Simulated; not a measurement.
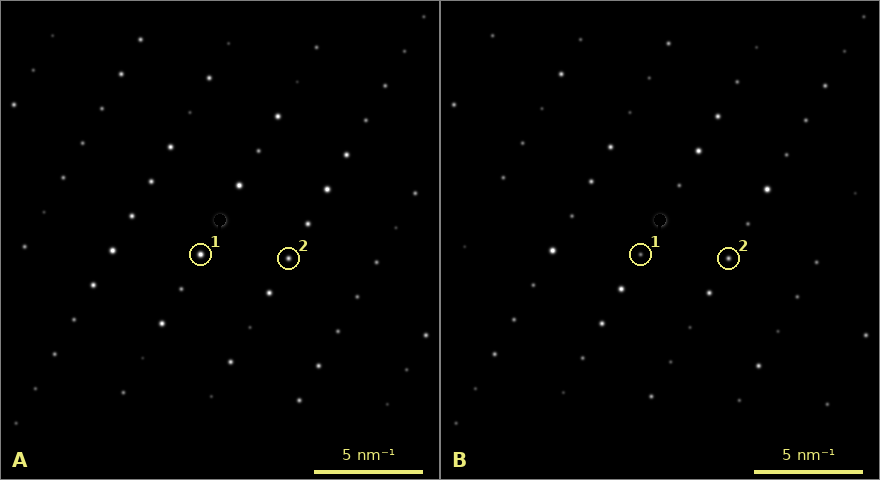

Kinematic electron diffraction patterns (300 kV, B = 0.5 Å², same scale) along [110] of the run's own cell, for the start and the end of one relaxation of Al2BC2 with the program, DFT, PAW plane waves, r2scan. k mesh 8×8×4. The start is a generated model structure, and the relaxation ends in the nearest stationary point of its symmetry, not necessarily the ground state. Spot 1 is 0 0 -1 and spot 2 is -1 1 0 in both.

Start structure:

```yaml
crystal:
  lattice:
    - [3.15914, 0.00000, 0.00000]
    - [-1.57957, 2.73590, 0.00000]
    - [0.00000, 0.00000, 5.44173]
  atoms:
    - { symbol: Al, position: [0.33333, 0.66667, 0.37730] }
    - { symbol: Al, position: [0.66667, 0.33333, 0.62270] }
    - { symbol: C, position: [0.33333, 0.66667, 0.73460] }
    - { symbol: C, position: [0.66667, 0.33333, 0.26540] }
    - { symbol: B, position: [0.00000, 0.00000, 0.00000] }
```

> Which pattern belongs to the start structure, and which to the relaxed one?

A is the start: its cell gives d(1) = 5.442 Å, d(2) = 2.736 Å and an angle of 90.0°. The spot positions hardly differ, so the intensities decide: those computed from the start structure match A, and B is the relaxed structure.

> Name reflections whose intensity changes strongly on relaxation.

0 0 1 goes from 100 to 5.3 % of the strongest spot; 1 -1 3 goes from 29 to 1.4 % of the strongest spot; 1 -1 -3 goes from 47 to 4.9 % of the strongest spot.

> What did the relaxation do to the structure and the energy?

The cell was held fixed; with the mean shift removed, the atoms moved by up to 0.29 Å relative to the cell; the space group stayed P-3m1 (No. 164); the free energy fell by 310 meV an atom.

Cost: the run behind this (5 atoms in its input) needed 39 s on 2 threads of Intel Xeon Platinum 8488C (Sapphire Rapids). Launch command: `dft run input.yaml --threads 2 --pin off --max-ram 3584MiB --backend cpu --events-out ev --progress --plain --runs-dir out`. The host was shared, so the time is rough. The program was a development build.
